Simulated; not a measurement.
# A low-energy model for NiSe2 (1T sheet): bands, U and J

Aim: U, U′ and J for the Ni t2g shell of NiSe2 (1T sheet).

Method: non-magnetic LDA, then constrained RPA, plane waves, PAW.

### Step 1. The structure

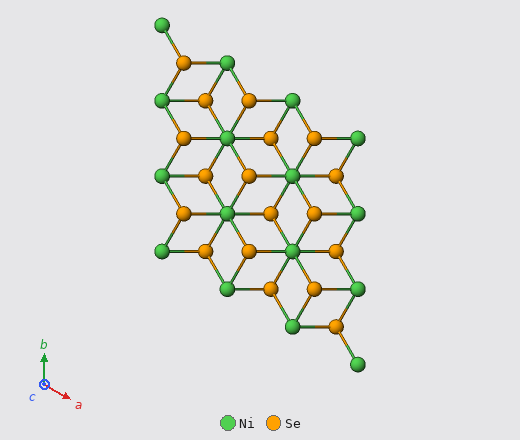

The starting structure, seen from above (nickel green, selenium orange). 3×3×1 cells are drawn. Some periodic images of atoms are drawn too.

The cell holds 3 atoms: 1 Ni and 2 Se. Cell: a = 3.450 Å, b = 3.450 Å, c = 29.782 Å, α = 90.0°, β = 90.0°, γ = 120.0°. Vacuum lies along c.

The structure was relaxed with LDA. The structure was generated from a model, not taken from a measurement. The runs that relaxed it are not among those shown. The program's search for lower electronic states was switched off, so nothing shows that the state found is the lowest. The default PAW set here is soft_2. Its files were made with PBE. The Coulomb interaction is cut off across the vacuum.

### Step 2. LDA bands and orbital weights

This step: DFT, LDA, plane waves, PAW.

input.yaml reads:

```yaml
crystal:
  lattice:
    - [0.0, 2.43948904, 2.43948904]
    - [2.43948904, -2.43948904, 0.0]
    - [17.19467229, 17.19467229, -17.19467229]
  atoms:
    - { symbol: Ni, position: [0.0, 0.0, 0.3188334172] }
    - { symbol: Se, position: [0.3333333333, 0.6666666667, 0.359680255] }
    - { symbol: Se, position: [0.6666666667, 0.3333333333, 0.2779865794] }
  periodic: [true, true, false]
kpoints:
  mp_grid: { grid: [12, 12, 1] }
  band_path:
    path:
      - [0.0, 0.0, 0.0]
      - [0.5, 0.0, 0.0]
      - [0.33333333, 0.33333333, 0.0]
      - [0.0, 0.0, 0.0]
    npoints: 10
hamiltonian:
  xc: lda
scf:
  occupations: { method: gaussian, width: 0.08 }
  n_extra_bands: 19
  max_iter: 150
  lower_state_search: "off"
output:
  eigenvalues: true
  forces: true
  stress: true
  fatbands: true
  write_density: true
  write_potential: true
  elf: true
  volumetric_format: npy
```

The run is started by

```
$ dft run input.yaml --threads 4 --pin off --max-ram 14745MiB --backend cpu --events-out ev --progress --plain --runs-dir out
```

Numbers of over 12 decimals in the logs are rounded to 6 here.

What it wrote:

```text
scf.n_extra_bands = 19 over 25 filled bands (N_el = 50.0): the run solves 44 bands
Engine: dft, aarch64-unknown-linux-gnu
Pseudopotentials: kind: paw
Pseudopotential: Ni, paw, valence charge 18, recommended cutoff 420 eV (normal), Ni.paw
Pseudopotential: Se, paw, valence charge 16, recommended cutoff 420 eV (normal), Se.paw
Functional definition: SPW92
  exchange = slater_x
  correlation = pw_c
Crystal: 3 atoms, lattice volume = 306.982 Å³
Basis set: ecut = 420 eV, 5943 PW (Γ)
Bands: 44, of which v1, the nominal top of the filled ones, is band 25 counted from 1 (24 counted from 0)
Symmetry: 12 space group operations
Space group: P-3m1 (ITA 164), of the structure as read, at distance tolerance 6.7e-5 Å
k-points: 19 of 144
Non-local potential: Ni, projectors of the file, l = 0: 3, l = 1: 2, l = 2: 3, l = 3: 1
Non-local potential: Se, projectors of the file, l = 0: 2, l = 1: 2, l = 2: 3, l = 3: 1
PAW form: soft (Blöchl's): semilocal exchange-correlation on the pseudo side does not see the compensation charge
PAW frozen core: Ni, regenerated for the run's functional, and the local potential with it (the file was generated under x = pbe(κ = 0.804, μ = 0.219515), c = pbe(β = 0.066725))
PAW frozen core: Se, regenerated for the run's functional, and the local potential with it (the file was generated under x = pbe(κ = 0.804, μ = 0.219515), c = pbe(β = 0.066725))
PAW one-centre angular grid: Ni, 590 points (default); XC on 64 Gauss nodes
PAW one-centre angular grid: Se, 590 points (default); XC on 64 Gauss nodes
Initial density: superposition of atomic densities (neutral atoms: chi_scale 0, normalization atom), corrected by the library's trained network
Initial wavefunctions: pseudopotential atomic-orbital guess
Functional: x = slater, c = lda
SCF iter   1: F=—  HF=-16540.556780 eV  |F-HF|=—  |Δ(HF+E_count)|=         —  Δρ=7.25e-3  dr2=8.60e-2  ethr=1.77e-3  ⟨swp⟩=10.5  Hψ=5269  notcnv=0  defer=153
preconditioner: auto → LDOS  [insulator: Δε(μ)=0.162 eV  Ē_g=13.318 eV  σ=0.080 eV  W_gap=0.83  n_scr=18 (ndim 8)  ℏωp=9.9 eV  f_vac=0.794  D(μ)=0.25/eV (n_scr^D=2)  ε∞_Penn≈1.6  β→1.0]
SCF iter   2: F=—  HF=-16540.588438 eV  |F-HF|=—  |Δ(HF+E_count)|=   3.17e-2  Δρ=1.53e-2  dr2=4.65e-1  ethr=1.72e-4  ⟨swp⟩=3.9  Hψ=1890  notcnv=0  defer=239
SCF iter   3: F=—  HF=-16540.539521 eV  |F-HF|=—  |Δ(HF+E_count)|=   4.89e-2  Δρ=2.11e-3  dr2=1.03e-2  ethr=1.72e-4  ⟨swp⟩=3.3  Hψ=1411  notcnv=0  defer=239
SCF iter   4: F=—  HF=-16540.538547 eV  |F-HF|=—  |Δ(HF+E_count)|=   9.73e-4  Δρ=2.78e-4  dr2=1.81e-4  ethr=2.06e-5  ⟨swp⟩=2.6  Hψ=1282  notcnv=0  defer=249
SCF iter   5: F=—  HF=-16540.538452 eV  |F-HF|=—  |Δ(HF+E_count)|=   9.55e-5  Δρ=6.44e-5  dr2=1.67e-5  ethr=3.61e-7  ⟨swp⟩=4.2  Hψ=1470  notcnv=0  defer=249
SCF iter   6: F=—  HF=-16540.538372 eV  |F-HF|=—  |Δ(HF+E_count)|=   8.02e-5  Δρ=7.85e-6  dr2=3.93e-7  ethr=3.34e-8  ⟨swp⟩=2.6  Hψ=808  notcnv=0  defer=249
SCF iter   7: F=—  HF=-16540.538372 eV  |F-HF|=—  |Δ(HF+E_count)|=   6.53e-7  Δρ=8.35e-6  dr2=1.42e-7  ethr=2.00e-10  ⟨swp⟩=31.4  Hψ=10235  notcnv=0
SCF iter   8: F=-16540.538372 eV  HF=-16540.538372 eV  |F-HF|=4.54e-9  |Δ(HF+E_count)|=   2.33e-8  Δρ=2.16e-6  dr2=9.15e-9  ethr=2.00e-10  ⟨swp⟩=15.3  Hψ=5869  notcnv=0
SCF 1 converged in 8 iterations: F = -16540.538372 eV  dr2 = 9.15e-9
  greatest PAW one-centre occupation: 1.001 electrons in one spin orbital (limit 2), on the Ni atom at site 0 (counted from 0), in its partial waves of l = 1
NSCF: frozen V_eff on 31 k-points
WARN: The output density's exchange-correlation potential varies sharply where the density is thin. Do not read a vacuum level from v_tot or v_xc, or from such a field of the output density. On a cell that repeats whose density bears no net charge and no dipole along the vacuum's axis use v_es (v_loc + v_h of the components); under efield.dipole_correction with no amplitude use v_es + v_field, which holds any externa [...]
SCF converged after 8 iterations
Free energy (F): -16540.538372 eV
Harris-Foulkes:  -16540.538372 eV  (|F-HF|=4.54e-9)
Internal energy: -16540.536671 eV  (E = F + TS)
E sigma→0 (E₀):  -16540.537522 eV
Entropy (-TS):   -0.001701 eV (-0.567 meV/atom)
Fermi energy:    -5.075633 eV
--- Per-component energies (eV) ---
  E_band       = -1926.800491
  E_kinetic    = 523.286256
  E_local      = -144972.751877  (includes V_loc(G=0)·N_el)
  E_nonlocal   = -540.334162
  E_hartree    = 71733.823221
  E_xc         = -292.654780
  E_vxc        = -307.643011  (∫ρ·V_xc dr)
  E_paw        = -5216.162348  (= ΣΔE_a)
  E_vpaw       = -96.993012  (= ΣTr[D̂ρ^β])
  E_aug_tail   = -0.000745  (compensation charges beyond the density's cutoff)
  E_ewald      = 62219.388919
  E_core_change = 4.868845  (= ΣΔE_core)
  E_smearing   = -0.001701  (= −TS)
  E_closure    = -0.000000  (closes the sum)
  Σ components = -16540.538372   (vs F -16540.538372, Δ=0.00e0)
--- Forces (eV/Å), atoms counted from 1 ---
  atom   1  Ni     0.00000000     0.00000000     0.00000000
  atom   2  Se     0.00431796     0.00431796    -0.00431796
  atom   3  Se    -0.00431796    -0.00431796     0.00431796
  max |Σ_I F_I| component: 0.00e0 eV/Å
--- 2D stress c σ (N/m, compression-positive) ---
       -0.022344       0.011172      -0.011172
        0.011172      -0.022344      -0.011172
       -0.011172      -0.011172      -0.022344
  P = ½ c Tr σ = -0.0335 N/m
--- Band table (eV; the first three rows and the last of 19) ---
  k-point 0: bands = [... 21 lower, -6.9103, -6.1973, -5.0939, -5.0939, -3.4330, -3.4330, -0.8022 (-0.8027°), -0.4688 (-0.4714°), ... 15 higher]
  k-point 1: bands = [... 21 lower, -6.9951, -6.0563, -5.5190, -5.2263, -3.8840, -3.4802, -0.6331 (-0.6337°), -0.3359 (-0.3390°), ... 15 higher]
  k-point 2: bands = [... 21 lower, -7.2616, -6.2256, -5.6940, -5.5969, -4.7495, -3.5627, -0.2610 (-0.2617°), -0.0494 (-0.0516°), ... 15 higher]
  k-point 18: bands = [... 21 lower, -8.4623, -7.6738, -6.9260, -6.9260, -4.6676, -4.6676, 0.8946, 2.5631, ... 15 higher]
  ° read free of the cell's end (the report's vacuum.weakly_bound_levels)
  °? not known for the slab's own: over its row's bound_up_to_ev there, or no deeper under its free states than its continued_xc_part_ev in size
```

The job ended after 8.6 s (4 threads of Arm Neoverse V2, shared host; peak memory 0.72 GiB).

This step gave:

| Item | Value |
| --- | --- |
| filled bands | 25 |
| gap | 0.08467 eV |
| valence top at | Γ |
| conduction bottom at | k = (0.250, 0.250, 0.000) |
| least direct gap | 0.6605 eV |

The gap is indirect, with the least direct gap 0.58 eV higher.

Electronic bands along the path, in eV, zero at the Fermi level:

```
point  band 22  band 23  band 24  band 25  band 26  band 27  band 28  band 29
    Γ    -1.83    -1.12    -0.02    -0.02     1.64     1.64     4.27     4.61
    M    -2.53    -2.50    -2.26    -2.24     0.90     1.41     4.26     6.01
    K    -3.39    -2.60    -1.85    -1.85     0.41     0.41     5.97     7.64
    Γ    -1.83    -1.12    -0.02    -0.02     1.64     1.64     4.27     4.61
```

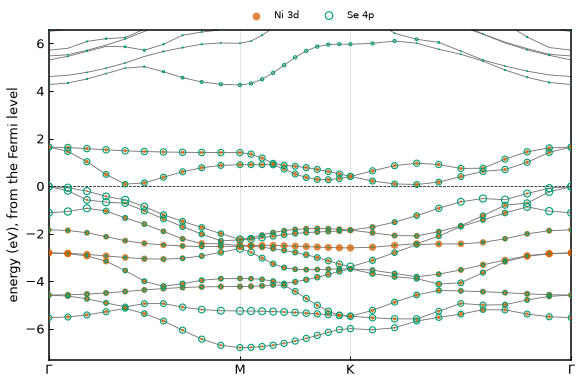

Electronic bands along the path; dots are coloured as in the legend, and their area grows with the weight.

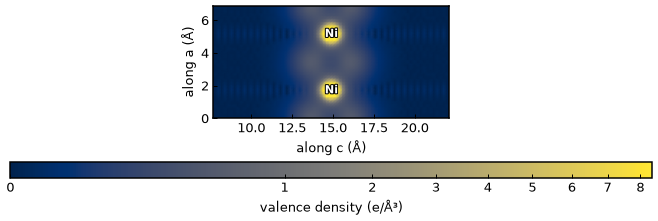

Valence density in the ca plane at fractional y = 0.000, with atoms of Ni within 0.2 Å of it. It is the smooth field of the valence electrons, not physical close to the nuclei. The map starts off the cell's origin, so that atoms lie inside it. The colour scale is stretched toward low values. The far vacuum is left out of the map.

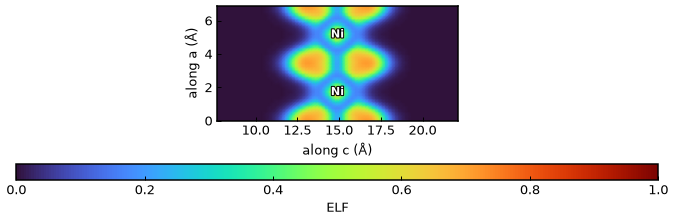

ELF in the ca plane at fractional y = 0.000, with atoms of Ni within 0.2 Å of it. It is the smooth field of the valence electrons, not physical close to the nuclei. The map starts off the cell's origin, so that atoms lie inside it. The far vacuum is left out of the map.

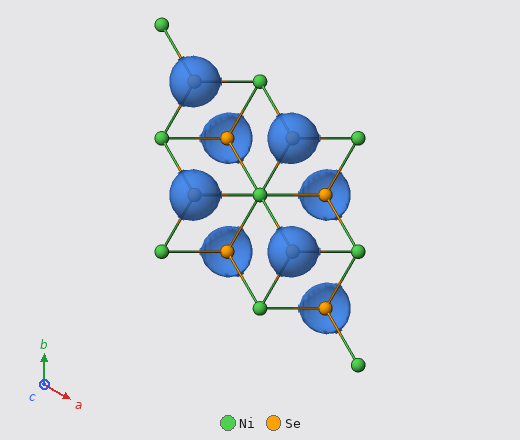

Surface of ELF = 0.8. 2×2×1 cells are drawn.

### Step 3. Constrained RPA: Ni t2g + anion p, bands v9 to v1, 6×6×1 mesh, medium accuracy

Constrained RPA screens the interaction with every transition except those inside the target bands, which a later many-body model would treat itself.

This step: constrained RPA on LDA, plane waves, PAW.

input.yaml, the sections that differ from step 2:

```yaml
kpoints:
  mp_grid: { grid: [12, 12, 1] }
output:
  crpa:
    kmesh: [6, 6, 1]
    target_bands: [v9, v1]
    projections:
      - { species: Ni, l: d, shell: 3, orbitals: [dxz, dyz, dxy] }
      - { species: Se, l: p, shell: 4 }
  local_orbitals:
    kmesh: [12, 12, 1]
    orbitals:
      - { species: Ni, l: d, shell: 3, orbitals: [dxz, dyz, dxy] }
      - { species: Se, l: p, shell: 4 }
    window: { bands: [v9, v1] }
    seedname: lo
# crystal, hamiltonian, scf: as in step 2
```

What it wrote:

```text
[...]
Crystal: 3 atoms, lattice volume = 306.982 Å³
Basis set: ecut = 420 eV, 5943 PW (Γ)
Bands: 44, of which v1, the nominal top of the filled ones, is band 25 counted from 1 (24 counted from 0)
Symmetry: 12 space group operations
[...]
k-points: 19 of 144
[...]
SCF iter   1: F=—  HF=-16540.556698 eV  |F-HF|=—  |Δ(HF+E_count)|=         —  Δρ=7.25e-3  dr2=8.60e-2  ethr=1.77e-3  ⟨swp⟩=10.5  Hψ=5269  notcnv=0  defer=153
[...]
SCF iter   8: F=-16540.538372 eV  HF=-16540.538372 eV  |F-HF|=6.88e-9  |Δ(HF+E_count)|=   2.38e-8  Δρ=2.36e-6  dr2=1.11e-8  ethr=2.00e-10  ⟨swp⟩=6.4  Hψ=2671  notcnv=0
SCF 1 converged in 8 iterations: F = -16540.538372 eV  dr2 = 1.11e-8
[...]
NSCF: frozen V_eff on 22 k-points
[...]
cRPA screening: q 1/36
cRPA screening: q 2/36
cRPA screening: q 6/36 (q-point 3)
cRPA screening: q 10/36 (q-point 4)
cRPA screening: q 12/36 (q-point 8)
cRPA screening: q 14/36 (q-point 9)
cRPA screening: q 18/36 (q-point 10)
cRPA screening: q 22/36 (q-point 11)
cRPA screening: q 26/36 (q-point 12)
cRPA screening: q 28/36 (q-point 15)
cRPA screening: q 30/36 (q-point 16)
cRPA screening: q 34/36 (q-point 17)
cRPA screening: q 36/36 (q-point 22)
SCF converged after 8 iterations
Free energy (F): -16540.538372 eV
[...]
Internal energy: -16540.536671 eV  (E = F + TS)
E sigma→0 (E₀):  -16540.537522 eV
Entropy (-TS):   -0.001701 eV (-0.567 meV/atom)
Fermi energy:    -5.075628 eV
[...]
--- Band table (eV; the first three rows and the last of 19) ---
  k-point 0: bands = [... 21 lower, -6.9103, -6.1973, -5.0939, -5.0939, -3.4330, -3.4330, -0.8022, -0.4688, ... 15 higher]
  k-point 1: bands = [... 21 lower, -6.9951, -6.0563, -5.5190, -5.2263, -3.8840, -3.4802, -0.6331, -0.3359, ... 15 higher]
  k-point 2: bands = [... 21 lower, -7.2616, -6.2256, -5.6940, -5.5969, -4.7495, -3.5627, -0.2610, -0.0494, ... 15 higher]
  k-point 18: bands = [... 21 lower, -8.4623, -7.6738, -6.9260, -6.9260, -4.6676, -4.6676, 0.8946, 2.5631, ... 15 higher]
  the weakly bound empty levels are not read free of the cell's end (no_gap_told)
--- cRPA (band scheme, projected local orbitals): target bands 17..25 (1-based), 9 Wannier function(s), 6×6×1 mesh, 50 bands' worth read of 55 solved, ecut_chi 136.0 eV, v(q+G=0) probe_charge, pair densities all_electron ---
  χ-basis size per q: N_G = 1095..1143
  window electrons = 18.0000, filled by tetrahedron_uncorrected; constrained ε̄⁻¹(q = 0, 0) head = 0.304872; min gauge Gram eig = 0.2230
  Kanamori averages over each shell's own Wannier functions (sites counted from 0, functions from 1):
  Each shell's averages of U are screened by what lies outside the whole window alone: parameters of one model of all the shells.
    Site 0, 3D, 3 of 5 d orbitals (Wannier functions 1, 2, 3; wannier90's mr 2, 3, 5):
      screened: U = 3.0914 eV, U' = 1.7874 eV, J = 0.6510 eV
      screened, to within: U = 7.4e-3 eV, U' = 7.4e-3 eV, J = 1.2e-3 eV
      bare: V = 24.1722 eV, V' = 22.3935 eV, J = 0.8842 eV
    Site 1, 4P, 3 of 3 p orbitals (Wannier functions 4, 5, 6; wannier90's mr 1, 2, 3):
      screened: U = 1.7323 eV, U' = 0.9681 eV, J = 0.2139 eV
      screened, to within: U = 2.4e-3 eV, U' = 2.4e-3 eV, J = 3.8e-4 eV
      bare: V = 10.4041 eV, V' = 8.1294 eV, J = 0.3906 eV
    Site 2, 4P, 3 of 3 p orbitals (Wannier functions 7, 8, 9; wannier90's mr 1, 2, 3):
      screened: U = 1.7323 eV, U' = 0.9681 eV, J = 0.2139 eV
      screened, to within: U = 2.4e-3 eV, U' = 2.4e-3 eV, J = 3.8e-4 eV
      bare: V = 10.4041 eV, V' = 8.1294 eV, J = 0.3906 eV
  Hermiticity witness max|P − P†| over intra, direct and exchange elements: 2.84e-14 eV (screened), 1.12e-16 eV (bare)
  Reality witness max|Im| over intra, direct and exchange elements: 2.32e-12 eV (screened), 1.29e-11 eV (bare)
```

Run time: 10 min. Hardware: 4 threads; peak memory 2 GiB.

This step gave:

```
U                                                 : 3.091 eV
U prime (inter-orbital)                           : 1.787 eV
J                                                 : 0.6510 eV
bare V                                            : 24.17 eV
bare J                                            : 0.8842 eV
stated bound on U                                 : 0.007313 eV
U over bare V                                     : 0.1279
electrons in the window                           : 18
head of the constrained inverse dielectric matrix : 0.3049
least eigenvalue of the projection's overlap      : 0.2230
target functions                                  : 9
bands in the sums                                 : 50
r.m.s. miss of the model bands                    : 0.01043 eV
width of the target bands                         : 6.772 eV
weight of the projected orbitals in the window    : 0.9513
```

On the Ni t2g shell, screening brings the on-site interaction from 24.2 eV down to U = 3.09 eV.

Kanamori averages over each shell's functions. Crpa shells, by row:

```
site  element  shell  orbitals  U (eV)  U' (eV)  J (eV)  bare V (eV)  bare V' (eV)  bare J (eV)  bound on U (eV)
   1       Ni     3D         3   3.091    1.787   0.651        24.17         22.39       0.8842         0.007313
   2       Se     4P         3   1.732   0.9681  0.2139         10.4         8.129       0.3906         0.002336
   3       Se     4P         3   1.732   0.9681  0.2139         10.4         8.129       0.3906         0.002336
```

Projected local orbitals of the target window. The electronic bands at the labelled points (eV, zero at the Fermi level; # counts the bands kept):

```
point     #6     #7     #8     #9
    Γ  -1.83  -1.12  -0.02  -0.02
    M  -2.53  -2.50  -2.26  -2.24
    K  -3.39  -2.60  -1.85  -1.85
    Γ  -1.83  -1.12  -0.02  -0.02
```

The same for Kohn-Sham, solved directly:

```
point     #6     #7     #8     #9
    Γ  -1.83  -1.12  -0.02  -0.02
    M  -2.53  -2.50  -2.26  -2.24
    K  -3.39  -2.60  -1.85  -1.85
    Γ  -1.83  -1.12  -0.02  -0.02
```

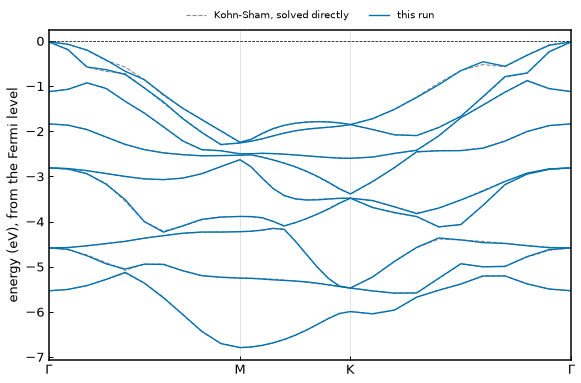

Electronic bands along the path; dashed: Kohn-Sham, solved directly.

Onsite levels, by row:

```
orbital  level less Fermi level (eV)
Ni1 dxz                       -2.699
Ni1 dyz                       -2.699
Ni1 dxy                       -2.699
 Se2 pz                       -3.656
 Se2 px                       -3.656
 Se2 py                       -3.656
 Se3 pz                       -3.656
 Se3 px                       -3.656
 Se3 py                       -3.656
```

Largest distinct elements between sites. Hoppings, by row:

```
   from       to     cell  distance (Å)   t (eV)
 Se3 pz   Se2 pz  -1 -1 0         4.668   0.9003
 Se2 py  Ni1 dxy    0 0 0         2.334  -0.5076
 Se3 py   Se2 py    1 0 0         3.144   0.4109
 Se2 py   Se2 py    1 0 0          3.45    0.324
 Se3 px   Se2 py    1 0 0         3.144   0.3144
 Se3 pz   Se3 px    1 1 0          3.45   0.2918
 Se3 pz   Se2 pz  -2 -1 0         7.583   0.1383
 Se3 pz  Ni1 dyz    0 0 0         2.334   0.1332
Ni1 dxz  Ni1 dxz  -1 -1 0          3.45  -0.1124
Ni1 dxz   Se3 px  -2 -2 0         5.408   0.1088
 Se3 py   Se2 py    0 0 0         3.144  -0.1014
 Se2 px   Se2 pz    1 0 0          3.45   0.0669
```

[end of part 1 of 2]

[Paths, hosts, dates, memory and timing lines, banners, echoed tables and standing remarks are left out of the program output.]

[Logs are printed without paths, hosts, clocks, repeated set-up lines and the standing remarks that a program may print on its own settings, such as how far it seeks lower states.]

[Runs of the session that timed out or met a known fault of the program may be left out.]

[Hosts, paths, dates, database ids (printed as entryN), source tags and the programs' standing remarks are cut or masked in the printed files.]
